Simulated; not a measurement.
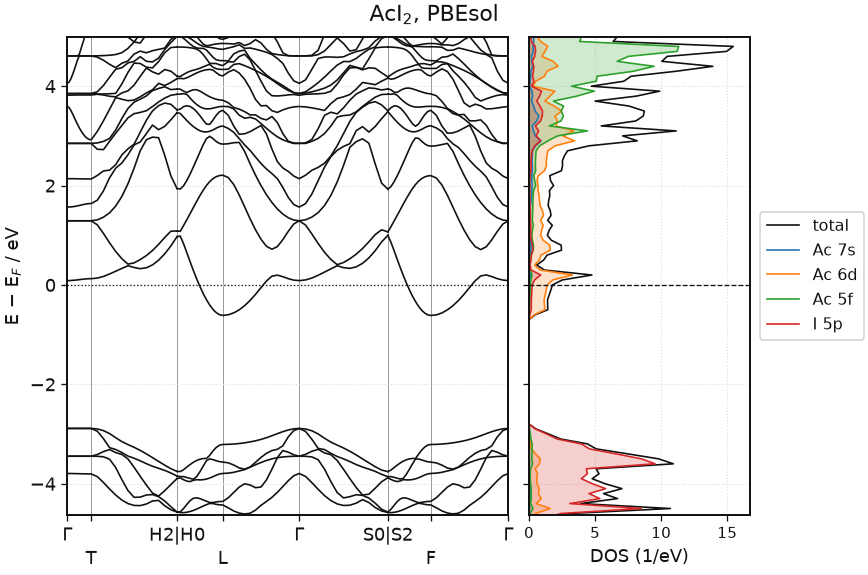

Band structure and density of states. Energies are counted from the Fermi level. The partial curves are projected on Löwdin-orthogonalised atomic shells.

> Which Bravais lattice do the labels of the path belong to?

A rhombohedral lattice: the path Γ–T–H2|H0–L–Γ–S0|S2–F–Γ runs through the special points of its Brillouin zone.

System: AcI2, space group R-3m (No. 166), 3 atoms in the cell, CdCl2 type.

Level of theory: DFT PBEsol, scalar-relativistic, plane waves, PAW, no spin polarisation, 8×8×8 k mesh, 600 eV cutoff, Gaussian smearing of 0.05 eV.

> Does this material conduct, going by its bands?

A metal: 1 band crosses the Fermi level along this path.

> What is the density of states at the Fermi level?

The density of states at the Fermi level isn't well fixed here: it changes fast, and within 0.3 eV it runs from 1.2 to 4.8 per eV and cell.

> Which levels at Γ lie nearest to the Fermi level?

At Γ the nearest levels lie 2.89 eV below and 0.09 eV above the Fermi level.

The structure was built from a prototype or by substitution, so it need not be a known phase. Spin-orbit coupling is left out, which matters for Ac.

Cost: the PBEsol single point behind this (3 atoms in its input) needed 47 s of wall time on 4 threads of Arm Neoverse V2, with a peak memory of 2 GiB. Command: `dft run input.yaml --threads 4 --pin off --max-ram 4096MiB --backend cpu --events-out ev --progress --plain --runs-dir out`. The host was shared, so the time is rough. The program was a development build.
